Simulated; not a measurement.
Geometry relaxation, with input and output: Li3Ta (part 1 of 2)

- system: Li3Ta (8 atoms in the cell)
- method: DFT, PBE, plane waves, PAW, Ueff = 5 eV on Ta d, no spin polarisation

The structure was made by swapping elements on the sites of another compound; it need not be a known phase. Figures and captions count atoms from 1; the log counts them from 0 in places.

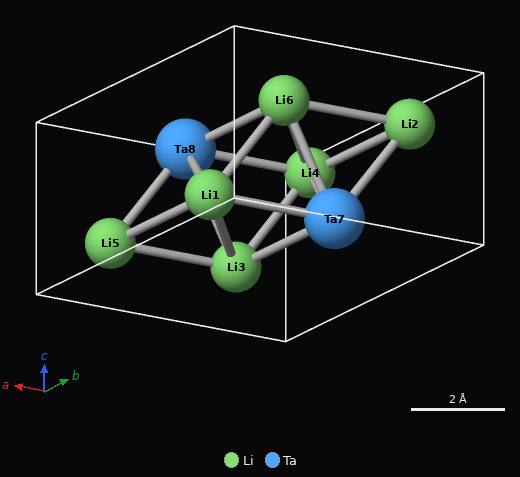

*The input geometry (ball-and-stick view of the cell of the calculation, seen at an oblique angle; atoms are numbered from 1 in the order of the input).*

Near neighbours in the crystal (not all of them lie inside the picture): Li has 8 Li at 2.78 to 2.88 Å and 4 Ta at 2.80 to 2.86 Å; Ta has 12 Li at 2.80 to 2.86 Å.

Input
```yaml
crystal:
  lattice:
    - [5.7121932897, 0.0, 0.0]
    - [-2.8560966448, 4.9469045002, 0.0]
    - [0.0, 0.0, 4.4953767565]
  atoms:
    - { symbol: Li, position: [0.8346327995, 0.669265599, 0.25] }
    - { symbol: Li, position: [0.1653672005, 0.8346327995, 0.75] }
    - { symbol: Li, position: [0.330734401, 0.1653672005, 0.25] }
    - { symbol: Li, position: [0.1653672005, 0.330734401, 0.75] }
    - { symbol: Li, position: [0.8346327995, 0.1653672005, 0.25] }
    - { symbol: Li, position: [0.669265599, 0.8346327995, 0.75] }
    - { symbol: Ta, position: [0.3333333333, 0.6666666667, 0.25] }
    - { symbol: Ta, position: [0.6666666667, 0.3333333333, 0.75] }
basis:
  ecutwfc: 420
kpoints:
  mp_grid: { grid: [12, 12, 8] }
hamiltonian:
  xc: pbe
  hubbard: { sites: [{ species: Ta, l: d, u_eff: 5.0 }], double_counting: fll }
scf:
  occupations: { method: gaussian, width: 0.1 }
  mixing: { preconditioner: kerker_dos }
output:
  forces: true
  eigenvalues: true
  stress: true
relax:
  adjacent_minimum: "off"
  f_tol: 0.01
  max_steps: 80
  cell: { stress_tol: 0.05 }
```

Launch command:
```bash
dft run input.yaml --threads 1 --pin off --max-ram 2560MiB --backend cpu --events-out ev --progress --plain --runs-dir out
```

What the program printed
```
Li: projections on atomic orbitals take those of the free atom 1s2 2s1, of charge +0.00 (hamiltonian.pseudopotentials.projection_atoms); the dataset's partial waves leave at most 8.9e-11 of an orbital's norm unspanned inside its sphere
Ta: projections on atomic orbitals take those of the free atom [Kr 4d10 4f14] 5s2 5p6 5d3 6s2, of charge +0.00 (hamiltonian.pseudopotentials.projection_atoms); the dataset's partial waves leave at most 6.0e-5 of an orbital's norm unspanned inside its sphere
Engine: dft, aarch64-unknown-linux-gnu
Pseudopotentials: kind: paw
Pseudopotential: Li, paw, valence charge 3, recommended cutoff 420 eV (normal), Li.paw
Pseudopotential: Ta, paw, valence charge 13, recommended cutoff 420 eV (normal), Ta.paw
Functional definition: PBE
  parameter kappa = 0.804
  parameter beta = 0.06672455060314922
  exchange = pbe_x(kappa = kappa, mu = beta*pi^2/3)
  correlation = pbe_c(beta = beta)
Crystal: 8 atoms, lattice volume = 127.029 Å³
Basis set: ecut = 420 eV, 2499 PW (Γ), exchange–correlation on 80×80×64 points (8 copies of the dense FFT grid, shifted against one another)
Bands: 30, of which v1, the nominal top of the filled ones, is band 22 counted from 1 (21 counted from 0)
Symmetry: 24 space group operations
Space group: P63/mmc (ITA 194), of the structure as read, at distance tolerance 5.0e-5 Å
k-points: 95 of 1152
Non-local potential: Li, projectors of the file, l = 0: 3, l = 1: 2, l = 2: 1
Non-local potential: Ta, projectors of the file, l = 0: 3, l = 1: 2, l = 2: 2, l = 3: 1
PAW form: soft (Blöchl's): semilocal exchange-correlation on the pseudo side does not see the compensation charge
PAW one-centre angular grid: Li, 110 points (default); XC on 64 Gauss nodes
PAW one-centre angular grid: Ta, 590 points (default); XC on 64 Gauss nodes
Initial density: superposition of atomic densities (chi_scale 0.1, normalization cell, long waves of neutral atoms under a Hubbard term (reshape's long-wave potential 0.00 eV rms, cloud 2.98 Å wide))
Initial wavefunctions: pseudopotential atomic-orbital guess
Functional: x = pbe(κ = 0.804, μ = 0.2195149727645171), c = pbe(β = 0.06672455060314922)
SCF iter   1: F=—  HF=-21077.894976 eV  |F-HF|=—  |Δ(HF+E_count)|=         —  Δρ=7.15e-2  dr2=1.71e1  ethr=3.10e-3  ⟨swp⟩=6.4  Hψ=12223  notcnv=0
SCF iter   2: F=—  HF=-21075.033826 eV  |F-HF|=—  |Δ(HF+E_count)|=    2.86e0  Δρ=4.73e-2  dr2=7.44e0  ethr=3.10e-3  ⟨swp⟩=3.0  Hψ=5476  notcnv=0  defer=150
SCF iter   3: F=—  HF=-21074.280342 eV  |F-HF|=—  |Δ(HF+E_count)|=   7.53e-1  Δρ=1.91e-2  dr2=5.57e-1  ethr=3.10e-3  ⟨swp⟩=3.7  Hψ=6345  notcnv=0  defer=149
SCF iter   4: F=—  HF=-21074.755812 eV  |F-HF|=—  |Δ(HF+E_count)|=   4.75e-1  Δρ=1.18e-2  dr2=1.32e-1  ethr=1.27e-3  ⟨swp⟩=3.3  Hψ=5464  notcnv=0  defer=145
SCF iter   5: F=—  HF=-21075.075419 eV  |F-HF|=—  |Δ(HF+E_count)|=   3.20e-1  Δρ=1.08e-2  dr2=9.53e-2  ethr=2.99e-4  ⟨swp⟩=2.6  Hψ=4125  notcnv=0  defer=141
SCF iter   6: F=—  HF=-21075.282082 eV  |F-HF|=—  |Δ(HF+E_count)|=   2.07e-1  Δρ=6.92e-3  dr2=6.29e-2  ethr=2.17e-4  ⟨swp⟩=3.2  Hψ=4767  notcnv=0  defer=135
SCF iter   7: F=—  HF=-21075.359671 eV  |F-HF|=—  |Δ(HF+E_count)|=   7.76e-2  Δρ=7.08e-3  dr2=7.15e-2  ethr=1.43e-4  ⟨swp⟩=3.1  Hψ=4907  notcnv=0  defer=129
SCF iter   8: F=—  HF=-21075.454294 eV  |F-HF|=—  |Δ(HF+E_count)|=   9.46e-2  Δρ=9.35e-3  dr2=1.42e-1  ethr=1.43e-4  ⟨swp⟩=2.7  Hψ=6033  notcnv=0  defer=128
SCF iter   9: F=—  HF=-21075.559899 eV  |F-HF|=—  |Δ(HF+E_count)|=   1.06e-1  Δρ=5.54e-3  dr2=4.14e-2  ethr=1.43e-4  ⟨swp⟩=3.1  Hψ=6345  notcnv=0  defer=146
SCF iter  10: F=—  HF=-21075.557887 eV  |F-HF|=—  |Δ(HF+E_count)|=   2.01e-3  Δρ=4.08e-3  dr2=2.28e-2  ethr=9.42e-5  ⟨swp⟩=2.5  Hψ=5790  notcnv=0  defer=147
SCF iter  11: F=—  HF=-21075.567121 eV  |F-HF|=—  |Δ(HF+E_count)|=   9.23e-3  Δρ=3.38e-3  dr2=1.20e-2  ethr=5.18e-5  ⟨swp⟩=2.4  Hψ=6149  notcnv=0  defer=155
SCF iter  12: F=—  HF=-21075.592949 eV  |F-HF|=—  |Δ(HF+E_count)|=   2.58e-2  Δρ=6.92e-4  dr2=7.85e-4  ethr=2.72e-5  ⟨swp⟩=2.2  Hψ=5434  notcnv=0  defer=154
SCF iter  13: F=—  HF=-21075.592669 eV  |F-HF|=—  |Δ(HF+E_count)|=   2.80e-4  Δρ=6.28e-4  dr2=2.94e-4  ethr=1.78e-6  ⟨swp⟩=2.2  Hψ=4819  notcnv=0  defer=149
SCF iter  14: F=—  HF=-21075.593891 eV  |F-HF|=—  |Δ(HF+E_count)|=   1.22e-3  Δρ=2.53e-4  dr2=4.25e-5  ethr=6.69e-7  ⟨swp⟩=2.0  Hψ=3533  notcnv=0  defer=149
SCF iter  15: F=—  HF=-21075.594127 eV  |F-HF|=—  |Δ(HF+E_count)|=   2.35e-4  Δρ=1.22e-4  dr2=1.24e-5  ethr=9.65e-8  ⟨swp⟩=2.1  Hψ=4107  notcnv=0  defer=138
SCF iter  16: F=—  HF=-21075.594177 eV  |F-HF|=—  |Δ(HF+E_count)|=   4.98e-5  Δρ=9.54e-6  dr2=1.22e-7  ethr=2.82e-8  ⟨swp⟩=2.1  Hψ=4888  notcnv=0  defer=137
SCF iter  17: F=-21075.594177 eV  HF=-21075.594177 eV  |F-HF|=5.34e-9  |Δ(HF+E_count)|=   1.68e-7  Δρ=2.40e-6  dr2=8.34e-9  ethr=2.27e-10  ⟨swp⟩=10.5  Hψ=12336  notcnv=0
SCF 1 converged in 17 iterations: F = -21075.594177 eV  dr2 = 8.34e-9
  greatest PAW one-centre occupation: 1.000 electrons in one spin orbital (limit 2), on the Li atom at site 5 (counted from 0), in its partial waves of l = 0
relax step   1: F+E_penalty+E_count = -21075.59417670 eV  Δ(F+E_penalty+E_count) = +0.000e0 eV  max|allowed force component| = 1.958e-1 eV/Å  Δτ_max = 0.0000 Å  P = +9.574 GPa  Ω = 127.029 Å³  (17 SCF iters, dr2 threshold 1.00e-7 eV, accepted)
Crystal: 8 atoms, lattice volume = 143.808 Å³
Basis set: ecut = 420 eV, 2829 PW (Γ), exchange–correlation on 80×80×64 points (8 copies of the dense FFT grid, shifted against one another)
Initial density: handed on by an earlier stage of this run
Initial wavefunctions: those handed on with the density
iter 1 solved again at ethr=1.87e-4 eV; its pass at ethr=3.10e-3 eV (dr2=8.22e-2 eV) is discarded
SCF iter   1: F=—  HF=-21076.315330 eV  |F-HF|=—  |Δ(HF+E_count)|=         —  Δρ=6.85e-3  dr2=8.57e-2  ethr=1.87e-4  ⟨swp⟩=1.0  Hψ=15297  notcnv=0
SCF iter   2: F=—  HF=-21076.324185 eV  |F-HF|=—  |Δ(HF+E_count)|=   8.85e-3  Δρ=3.71e-3  dr2=2.30e-2  ethr=1.87e-4  ⟨swp⟩=1.9  Hψ=3208  notcnv=0
SCF iter   3: F=—  HF=-21076.335334 eV  |F-HF|=—  |Δ(HF+E_count)|=   1.11e-2  Δρ=7.01e-4  dr2=1.36e-3  ethr=5.23e-5  ⟨swp⟩=2.0  Hψ=3559  notcnv=0
SCF iter   4: F=—  HF=-21076.335470 eV  |F-HF|=—  |Δ(HF+E_count)|=   1.36e-4  Δρ=1.55e-4  dr2=9.25e-5  ethr=3.09e-6  ⟨swp⟩=2.0  Hψ=3561  notcnv=0
SCF iter   5: F=—  HF=-21076.335462 eV  |F-HF|=—  |Δ(HF+E_count)|=   8.44e-6  Δρ=2.53e-5  dr2=1.29e-6  ethr=2.10e-7  ⟨swp⟩=2.1  Hψ=3600  notcnv=0
SCF iter   6: F=-21076.335461 eV  HF=-21076.335461 eV  |F-HF|=5.65e-9  |Δ(HF+E_count)|=   4.22e-7  Δρ=7.86e-6  dr2=7.68e-8  ethr=1.82e-9  ⟨swp⟩=6.8  Hψ=12950  notcnv=0
SCF 2 converged in 6 iterations: F = -21076.335461 eV  dr2 = 7.68e-8
  greatest PAW one-centre occupation: 1.000 electrons in one spin orbital (limit 2), on the Li atom at site 4 (counted from 0), in its partial waves of l = 0
relax step   2: F+E_penalty+E_count = -21076.33546131 eV  Δ(F+E_penalty+E_count) = -7.413e-1 eV  max|allowed force component| = 2.380e-2 eV/Å  Δτ_max = 0.0276 Å  P = +4.120 GPa  Ω = 143.808 Å³  energy of the carried Pulay correction = -1.693e-3 eV  (6 SCF iters, dr2 threshold 8.00e-7 eV, accepted)
Crystal: 8 atoms, lattice volume = 160.485 Å³
Basis set: ecut = 420 eV, 3147 PW (Γ), exchange–correlation on 80×80×64 points (8 copies of the dense FFT grid, shifted against one another)
iter 1 solved again at ethr=5.34e-4 eV; its pass at ethr=3.10e-3 eV (dr2=2.35e-1 eV) is discarded
SCF iter   1: F=—  HF=-21076.645583 eV  |F-HF|=—  |Δ(HF+E_count)|=         —  Δρ=7.24e-3  dr2=2.37e-1  ethr=5.34e-4  ⟨swp⟩=1.0  Hψ=16733  notcnv=0
SCF iter   2: F=—  HF=-21076.619474 eV  |F-HF|=—  |Δ(HF+E_count)|=   2.61e-2  Δρ=3.80e-3  dr2=6.88e-2  ethr=5.34e-4  ⟨swp⟩=1.8  Hψ=3195  notcnv=0
SCF iter   3: F=—  HF=-21076.612053 eV  |F-HF|=—  |Δ(HF+E_count)|=   7.42e-3  Δρ=8.32e-4  dr2=2.74e-3  ethr=1.56e-4  ⟨swp⟩=2.0  Hψ=3653  notcnv=0
SCF iter   4: F=—  HF=-21076.611993 eV  |F-HF|=—  |Δ(HF+E_count)|=   6.04e-5  Δρ=1.73e-4  dr2=9.00e-5  ethr=6.23e-6  ⟨swp⟩=2.0  Hψ=3498  notcnv=0  defer=2
SCF iter   5: F=—  HF=-21076.611979 eV  |F-HF|=—  |Δ(HF+E_count)|=   1.36e-5  Δρ=4.93e-5  dr2=6.79e-6  ethr=2.04e-7  ⟨swp⟩=2.1  Hψ=3807  notcnv=0  defer=2
SCF iter   6: F=-21076.611978 eV  HF=-21076.611979 eV  |F-HF|=2.03e-7  |Δ(HF+E_count)|=   7.30e-7  Δρ=1.31e-5  dr2=4.05e-7  ethr=1.82e-9  ⟨swp⟩=8.4  Hψ=14149  notcnv=0
SCF 3 converged in 6 iterations: F = -21076.611978 eV  dr2 = 4.05e-7
relax step   3: F+E_penalty+E_count = -21076.61197833 eV  Δ(F+E_penalty+E_count) = -2.765e-1 eV  max|allowed force component| = 4.688e-2 eV/Å  Δτ_max = 0.0467 Å  P = +1.064 GPa  Ω = 160.485 Å³  energy of the carried Pulay correction = -3.182e-3 eV  (6 SCF iters, dr2 threshold 8.00e-7 eV, accepted)
Crystal: 8 atoms, lattice volume = 166.431 Å³
Basis set: ecut = 420 eV, 3219 PW (Γ), exchange–correlation on 80×80×64 points (8 copies of the dense FFT grid, shifted against one another)
iter 1 solved again at ethr=1.59e-5 eV; its pass at ethr=3.10e-3 eV (dr2=7.01e-3 eV) is discarded
SCF iter   1: F=—  HF=-21076.638579 eV  |F-HF|=—  |Δ(HF+E_count)|=         —  Δρ=2.11e-3  dr2=7.14e-3  ethr=1.59e-5  ⟨swp⟩=1.1  Hψ=16822  notcnv=0
SCF iter   2: F=—  HF=-21076.639394 eV  |F-HF|=—  |Δ(HF+E_count)|=   8.15e-4  Δρ=1.18e-3  dr2=2.12e-3  ethr=1.59e-5  ⟨swp⟩=1.6  Hψ=2991  notcnv=0
SCF iter   3: F=—  HF=-21076.640079 eV  |F-HF|=—  |Δ(HF+E_count)|=   6.86e-4  Δρ=2.03e-4  dr2=9.09e-5  ethr=4.82e-6  ⟨swp⟩=2.0  Hψ=3603  notcnv=0
SCF iter   4: F=—  HF=-21076.640104 eV  |F-HF|=—  |Δ(HF+E_count)|=   2.43e-5  Δρ=3.08e-5  dr2=2.45e-6  ethr=2.07e-7  ⟨swp⟩=2.1  Hψ=3620  notcnv=0
SCF iter   5: F=-21076.640104 eV  HF=-21076.640104 eV  |F-HF|=1.59e-8  |Δ(HF+E_count)|=   4.76e-7  Δρ=5.91e-6  dr2=7.17e-8  ethr=1.82e-9  ⟨swp⟩=7.5  Hψ=13321  notcnv=0
SCF 4 converged in 5 iterations: F = -21076.640104 eV  dr2 = 7.17e-8
relax step   4: F+E_penalty+E_count = -21076.64010419 eV  Δ(F+E_penalty+E_count) = -2.813e-2 eV  max|allowed force component| = 8.171e-3 eV/Å  Δτ_max = 0.0095 Å  P = +0.176 GPa  Ω = 166.431 Å³  energy of the carried Pulay correction = -3.673e-3 eV  (5 SCF iters, dr2 threshold 8.00e-7 eV, accepted)
Crystal: 8 atoms, lattice volume = 167.943 Å³
Basis set: ecut = 420 eV, 3279 PW (Γ), exchange–correlation on 80×80×64 points (8 copies of the dense FFT grid, shifted against one another)
iter 1 solved again at ethr=3.92e-6 eV; its pass at ethr=3.10e-3 eV (dr2=1.72e-3 eV) is discarded
SCF iter   1: F=—  HF=-21076.641548 eV  |F-HF|=—  |Δ(HF+E_count)|=         —  Δρ=6.16e-4  dr2=1.89e-3  ethr=3.92e-6  ⟨swp⟩=2.0  Hψ=13777  notcnv=0
SCF iter   2: F=—  HF=-21076.641331 eV  |F-HF|=—  |Δ(HF+E_count)|=   2.17e-4  Δρ=3.32e-4  dr2=5.83e-4  ethr=3.92e-6  ⟨swp⟩=1.3  Hψ=2897  notcnv=0
SCF iter   3: F=—  HF=-21076.641246 eV  |F-HF|=—  |Δ(HF+E_count)|=   8.49e-5  Δρ=7.05e-5  dr2=2.50e-5  ethr=1.33e-6  ⟨swp⟩=2.0  Hψ=3341  notcnv=0
SCF iter   4: F=—  HF=-21076.641244 eV  |F-HF|=—  |Δ(HF+E_count)|=   1.87e-6  Δρ=1.74e-5  dr2=1.01e-6  ethr=5.68e-8  ⟨swp⟩=2.0  Hψ=3497  notcnv=0
SCF iter   5: F=-21076.641244 eV  HF=-21076.641244 eV  |F-HF|=2.90e-8  |Δ(HF+E_count)|=   2.40e-7  Δρ=5.36e-6  dr2=7.22e-8  ethr=2.99e-10  ⟨swp⟩=7.1  Hψ=13814  notcnv=0
SCF 5 converged in 5 iterations: F = -21076.641244 eV  dr2 = 7.22e-8
relax step   5: F+E_penalty+E_count = -21076.64124408 eV  Δ(F+E_penalty+E_count) = -1.140e-3 eV  max|allowed force component| = 2.227e-3 eV/Å  Δτ_max = 0.0051 Å  P = +0.011 GPa  Ω = 167.943 Å³  energy of the carried Pulay correction = -3.794e-3 eV  (5 SCF iters, dr2 threshold 1.31e-7 eV, accepted)
Basis set: ecut = 420 eV, 3279 PW (Γ), exchange–correlation on 90×90×64 points (8 copies of the dense FFT grid, shifted against one another)
Initial wavefunctions: pseudopotential atomic-orbital guess (no wavefunctions were taken with the density)
iter 1 solved again at ethr=1.25e-7 eV; its pass at ethr=3.10e-3 eV (dr2=5.50e-5 eV) is discarded
SCF iter   1: F=—  HF=-21076.643388 eV  |F-HF|=—  |Δ(HF+E_count)|=         —  Δρ=7.96e-4  dr2=5.02e-5  ethr=1.25e-7  ⟨swp⟩=2.9  Hψ=18636  notcnv=0
SCF iter   2: F=—  HF=-21076.647779 eV  |F-HF|=—  |Δ(HF+E_count)|=   4.39e-3  Δρ=4.02e-4  dr2=1.19e-5  ethr=1.14e-7  ⟨swp⟩=2.3  Hψ=4065  notcnv=0
SCF iter   3: F=—  HF=-21076.649174 eV  |F-HF|=—  |Δ(HF+E_count)|=   1.40e-3  Δρ=2.18e-5  dr2=3.70e-7  ethr=2.70e-8  ⟨swp⟩=2.0  Hψ=4801  notcnv=0
SCF iter   4: F=—  HF=-21076.649177 eV  |F-HF|=—  |Δ(HF+E_count)|=   3.43e-6  Δρ=3.31e-6  dr2=2.04e-8  ethr=8.40e-10  ⟨swp⟩=2.0  Hψ=3630  notcnv=0
SCF iter   5: F=—  HF=-21076.649177 eV  |F-HF|=—  |Δ(HF+E_count)|=   8.65e-9  Δρ=1.01e-6  dr2=2.78e-9  ethr=4.64e-11  ⟨swp⟩=2.0  Hψ=4626  notcnv=0
SCF iter   6: F=—  HF=-21076.649177 eV  |F-HF|=—  |Δ(HF+E_count)|=  5.09e-11  Δρ=1.82e-7  dr2=1.11e-10  ethr=6.31e-12  ⟨swp⟩=1.0  Hψ=2851  notcnv=0
SCF iter   7: F=-21076.649177 eV  HF=-21076.649177 eV  |F-HF|=0.00e0  |Δ(HF+E_count)|=  2.55e-11  Δρ=3.02e-8  dr2=3.60e-12  ethr=1.00e-12  ⟨swp⟩=4.6  Hψ=8868  notcnv=0
SCF 6 converged in 7 iterations: F = -21076.649177 eV  dr2 = 3.60e-12
relax step   6: F+E_penalty+E_count = -21076.64917748 eV  Δ(F+E_penalty+E_count) = -7.933e-3 eV  max|allowed force component| = 2.282e-3 eV/Å  Δτ_max = 0.0000 Å  P = +0.043 GPa  Ω = 167.943 Å³  stress off target by 6.19e-2 GPa  SCF on the basis re-selected at this cell (its energy is not comparable with the rows above)  (7 SCF iters)
basis re-selected at this cell: Δ(F+E_penalty+E_count) = -7.933e-3 eV, ΔP = +0.033 GPa vs the last step (what re-selecting the basis moved, of the pressure what is left beyond the Pulay correction that the steps carried, after the strain that the cell walked since its last selection, with what the two solves' SCF thresholds leave and, on support functions, any second-order correction that the steps lacked; it is no measure of the basis error at this ecutwfc). The dense FFT grid was sized anew with the basis: this SCF ran on 45×45×32 points, the steps before it on 40×40×32, so part of this shift can come from that change (see relax.cell in the input reference). This SCF's stress stands 6.19e-2 GPa from its target on what of the cell is left free (relax.cell.stress_tol is 5.00e-2 GPa) and its largest allowed force component is 2.28e-3 eV/Å (relax.f_tol is 1.00e-2 eV/Å): not within both, so this SCF does not close the relaxation
Crystal: 8 atoms, lattice volume = 168.340 Å³
Basis set: ecut = 420 eV, 3291 PW (Γ), exchange–correlation on 90×90×64 points (8 copies of the dense FFT grid, shifted against one another)
iter 1 solved again at ethr=3.54e-7 eV; its pass at ethr=3.10e-3 eV (dr2=1.56e-4 eV) is discarded
SCF iter   1: F=—  HF=-21076.649275 eV  |F-HF|=—  |Δ(HF+E_count)|=         —  Δρ=2.00e-4  dr2=1.78e-4  ethr=3.54e-7  ⟨swp⟩=2.0  Hψ=12479  notcnv=0
SCF iter   2: F=—  HF=-21076.649259 eV  |F-HF|=—  |Δ(HF+E_count)|=   1.59e-5  Δρ=1.08e-4  dr2=5.51e-5  ethr=3.54e-7  ⟨swp⟩=1.4  Hψ=2914  notcnv=0
SCF iter   3: F=—  HF=-21076.649248 eV  |F-HF|=—  |Δ(HF+E_count)|=   1.10e-5  Δρ=2.28e-5  dr2=3.66e-6  ethr=1.25e-7  ⟨swp⟩=1.9  Hψ=3081  notcnv=0
SCF iter   4: F=—  HF=-21076.649245 eV  |F-HF|=—  |Δ(HF+E_count)|=   2.74e-6  Δρ=9.49e-6  dr2=2.60e-7  ethr=8.32e-9  ⟨swp⟩=2.0  Hψ=3484  notcnv=0
SCF iter   5: F=-21076.649245 eV  HF=-21076.649245 eV  |F-HF|=2.04e-9  |Δ(HF+E_count)|=   4.93e-8  Δρ=1.69e-6  dr2=7.66e-9  ethr=2.18e-11  ⟨swp⟩=3.1  Hψ=11708  notcnv=0
SCF 7 converged in 5 iterations: F = -21076.649245 eV  dr2 = 7.66e-9
  greatest PAW one-centre occupation: 1.000 electrons in one spin orbital (limit 2), on the Li atom at site 3 (counted from 0), in its partial waves of l = 0
relax step   7: F+E_penalty+E_count = -21076.64924515 eV  Δ(F+E_penalty+E_count) = -6.766e-5 eV  max|allowed force component| = 2.347e-4 eV/Å  Δτ_max = 0.0017 Å  P = +0.007 GPa  Ω = 168.340 Å³  energy of the carried Pulay correction = -2.939e-5 eV  (5 SCF iters, dr2 threshold 9.58e-9 eV, accepted)
iter 1 solved again at ethr=7.23e-9 eV; its pass at ethr=3.10e-3 eV (dr2=3.18e-6 eV) is discarded
SCF iter   1: F=—  HF=-21076.649273 eV  |F-HF|=—  |Δ(HF+E_count)|=         —  Δρ=6.09e-6  dr2=9.57e-9  ethr=7.23e-9  ⟨swp⟩=3.6  Hψ=20947  notcnv=0
SCF iter   2: F=—  HF=-21076.649273 eV  |F-HF|=—  |Δ(HF+E_count)|=   3.43e-7  Δρ=3.14e-6  dr2=2.64e-9  ethr=2.18e-11  ⟨swp⟩=2.1  Hψ=3643  notcnv=0
SCF iter   3: F=—  HF=-21076.649274 eV  |F-HF|=—  |Δ(HF+E_count)|=   9.68e-8  Δρ=2.71e-7  dr2=2.05e-10  ethr=6.00e-12  ⟨swp⟩=2.1  Hψ=3334  notcnv=0
SCF iter   4: F=-21076.649274 eV  HF=-21076.649274 eV  |F-HF|=1.09e-11  |Δ(HF+E_count)|=  6.55e-11  Δρ=8.98e-8  dr2=2.91e-11  ethr=1.00e-12  ⟨swp⟩=5.2  Hψ=9833  notcnv=0
SCF 8 converged in 4 iterations: F = -21076.649274 eV  dr2 = 2.91e-11
relax step   8: F+E_penalty+E_count = -21076.64927352 eV  Δ(F+E_penalty+E_count) = -2.837e-5 eV  max|allowed force component| = 2.275e-4 eV/Å  Δτ_max = 0.0000 Å  P = +0.007 GPa  Ω = 168.340 Å³  stress off target by 1.08e-2 GPa  SCF on the basis re-selected at this cell (its energy is not comparable with the rows above)  (4 SCF iters)
```

Timing: the run behind this (8 atoms in its input) needed 4.3 min of wall time on one thread of Arm Neoverse V1, with a peak memory of 0.92 GiB. The host was shared, and the program was a development build.
